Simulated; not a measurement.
## antimonene 4 layers, AA': dipole of the cell against applied field, fitted and tested on a withheld row

System: antimonene 4 layers, AA', 8 Sb in the cell. Cell as run: a = 4.066, b = 4.066, c = 36.673 Å, angles 90.0, 90.0, 120.0°, 8 atoms. From the study “4-layer antimonene (AA') in a perpendicular field”.

Method: plane-wave DFT, PBE-D3(BJ), built-in PAW (set soft_1); response to a field along the normal, atoms held; PAW set soft_1. The program's warnings: xc potential rough in thin density. Semilocal functionals give gaps that are too small, and excitons are not included. Spin-orbit coupling is left out, which matters for the bands of elements this heavy.

Computed values, one withheld:

```
applied field (V/Å)  dipole of the cell (e·Å)
               -0.1                   -0.1500
                  0                    0.0000
                0.1                    0.1500
                0.2                         ?
                0.3                    0.4533
```

Q: What dipole of the cell should the row at applied field = 0.2 V/Å hold? Fit a suitable law to the other rows.

**Law.** In a weak field the induced dipole is proportional to the field, so the points should lie on a straight line whose intercept is the permanent dipole. In symbols, p = c0 + c1 F, with dipole of the cell in e·Å.

**Fit.** Least squares on 4 rows: the means are 0.075 for F and 0.113325 for the value; the sums about the means are Sxx = 0.0875 and Sxy = 0.131992. So c1 = Sxy/Sxx = 1.50849 and c0 = 0.113325 − c1 × 0.075 = 1.8857e-4.

```
applied field (V/Å)  computed       fit  computed − fit
               -0.1   -0.1500  -0.15066         0.00066
                  0    0.0000   0.00019        -0.00019
                0.1    0.1500   0.15104        -0.00104
                0.3    0.4533   0.45274         0.00056
```

The slope, 1.51 e Å²/V, is the response of the cell; times 14.40 eV Å it is a polarisability volume α of 21.7 Å³. Over the cell's area of 14.32 Å², 4πα/A = 19.1 Å, which in a slab model is d (1 − 1/ε).

**Prediction.** At applied field = 0.2 V/Å the law predicts 0.30189 e·Å. The computed value is 0.3003 e·Å, 0.00159 below the prediction (0.5 % of it). The row lies between fitted rows, so this is an interpolation. The miss is 2.3 times the rms residual of the fit, 0.00068.

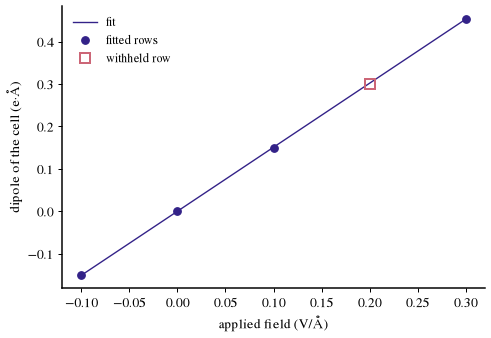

The rows, the fitted law and the withheld row.

Wall times in the study that this comes from, which may hold more runs than are used here (PBE-D3(BJ), Sb, 8 atoms, k-mesh 12×12×1, cutoff 420 eV), all on 4 threads of Intel Xeon Platinum 8375C at 2.90GHz (Ice Lake), shared host:

| run | runs | wall time |
| --- | --- | --- |
| SCF, bands and DOS | 1 | 29 s |
| SCF and bands | 4 | 30 to 35 s each |

[Logs are printed without paths, hosts, clocks, repeated set-up lines and the standing remarks that a program may print on its own settings, such as how far it seeks lower states.]

[Hosts, paths, dates, database ids (printed as entryN), source tags and the programs' standing remarks are cut or masked in the printed files.]

[Maps of the electrostatic potential energy from the program leave out the sawtooth potential of an applied field or a dipole correction, so their vacuum need not be flat; planar profiles and work functions include it.]
